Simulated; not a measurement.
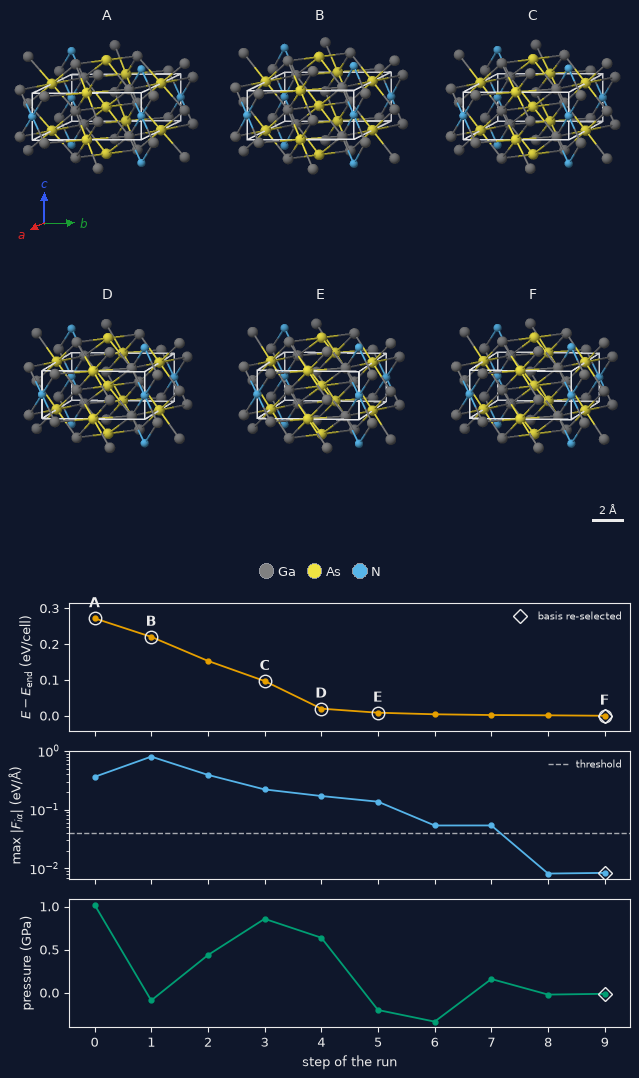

Frames of a relaxation of a crystal of Ga4As3N (a generated structure, set up in Cmmm) (coarse preliminary run), marked on the history of the run. A ball-and-stick model of the cell of the calculation, seen slightly off an axis.

Computed with DFT PBE, scalar-relativistic, plane waves, PAW. Set-up: plane-wave cutoff 420 eV; k-point mesh 4 × 4 × 6; occupations gaussian; smearing width 0.1 eV; no spin polarisation; cell and atoms relaxed; force threshold 0.04 eV/Å; at most 70 steps.

**Describe the path.**

After 8 accepted moves (9 points after the start) the energy has fallen by 0.272 eV per cell of the calculation. The largest force component goes from 0.36 to 0.0084 eV/Å. The pressure goes from 1.02 to −0.01 GPa. The SCF was repeated once at an unchanged geometry on a basis and grid sized afresh for the cell, which shifted the energy by 1.2 meV per cell of the calculation at most. The largest moves relative to the cell, 0.41 Å, are those of Ga atoms. As and N stay in place. The volume changes by −4.9 %, with a = b 7.129 → 6.658 Å (−6.6 %), c 3.111 → 3.205 Å (+3.0 %), γ 112.7° → 102.4°. Some distances before and after: As–Ga 3.026 → 2.662 Å, As–Ga 3.000 → 3.122 Å, Ga–N 2.083 → 2.190 Å, As–Ga 2.468 → 2.566 Å. Among the angles between lasting bonds that change: As–Ga–As 157.5° → 178.8°, As–Ga–As 101.2° → 90.6°, As–Ga–As 100.8° → 104.9°. The space group stays Cmmm (No. 65). Cost: 2.1 min on 1 thread of Intel(R) Xeon(R) Platinum 8488C (Sapphire Rapids), with other jobs on the host, peak memory 0.6 GiB. Energy changes below include the shifts from bases selected anew. From step 0 to 1: Ga atoms move most (0.10 Å), volume +0.4 %, energy −51.8 meV per cell of the calculation. From step 1 to 3: Ga atoms move most (0.09 Å), volume −3.2 %, energy −0.123 eV per cell of the calculation. From step 3 to 4: Ga atoms move most (0.13 Å), volume −2.2 %, energy −77.2 meV per cell of the calculation. From step 4 to 5: Ga atoms move most (0.17 Å), volume +0.1 %, energy −11.3 meV per cell of the calculation. From step 5 to 9: Ga atoms move most (0.06 Å), energy −8.5 meV per cell of the calculation.
